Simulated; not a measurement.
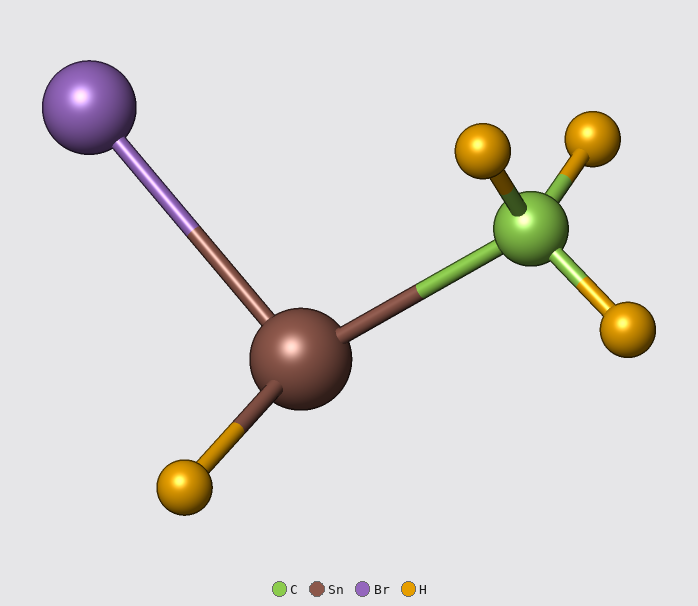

State: neutral, doublet. Harmonic vibrations computed with UKS PBE0-D4/def2-TZVP, core potentials on Sn at a stationary point of the same level.

Minimum or transition state?

A minimum: no imaginary frequency, and the lowest mode lies at 79 cm⁻¹.

How many vibrational modes are there, and where do they lie?

15 modes: 79, 111, 245, 435, 501, 512, 734, 778, 1189, 1435, 1445, 1821, 3066, 3167, 3184 cm⁻¹.

The PBE0-D4/def2-TZVP vibrational analysis behind this (7 atoms in its input) took 2.8 min on 2 threads of AMD EPYC 7R13. The host was shared, so the time is rough. The program was a development build.
